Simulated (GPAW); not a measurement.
# What passes: Fe chain with a Cl atom on top of one atom

The transmission of an Fe chain with a Cl atom on top of one atom, at zero bias (LDA in GPAW). The grey steps count the channels that the perfect lead has open at each energy, the most that could pass. The atoms stand where they were built, without relaxation.

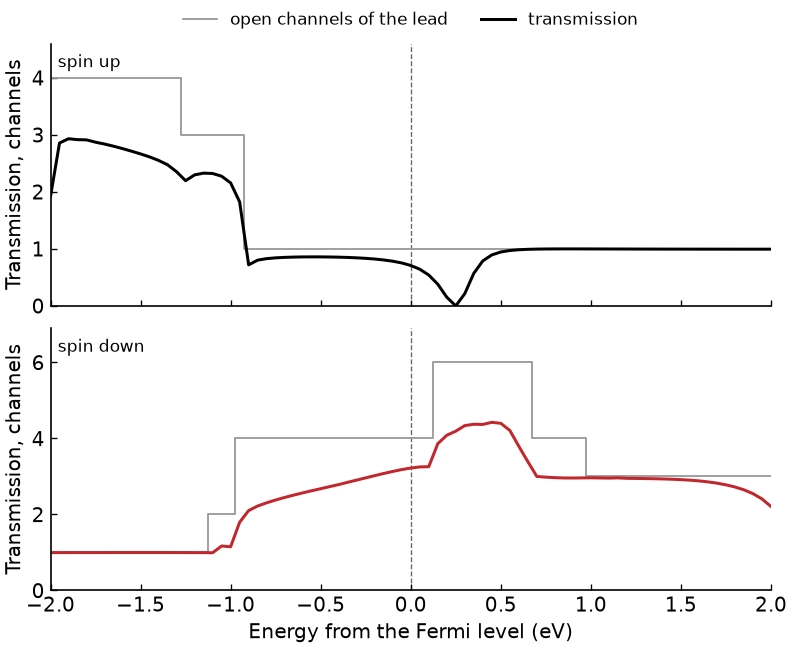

At the Fermi level 0.709 of one spin-up and 3.22 of four spin-down channels get through, together 1.97 G₀ (G₀ = 2e²/h, both spins of one channel). From 0.6 to 2.0 eV for spin up over 95 % of what the lead offers passes. From −2.0 to −1.1 eV for spin down over 95 % of what the lead offers passes. The leads are straight, evenly spaced chains, which a free chain of such atoms needn't be.

Unless a measurement is named, the values are calculated.

Run time: 1.7 min on 2 threads of Intel Xeon Platinum 8559C (Emerald Rapids), shared host (GPAW, transmission, LDA, LCAO, spin-polarised, Fe11Cl, 12 atoms, k-mesh 1×1×3, basis szp(dzp), transverse mesh 1×1).
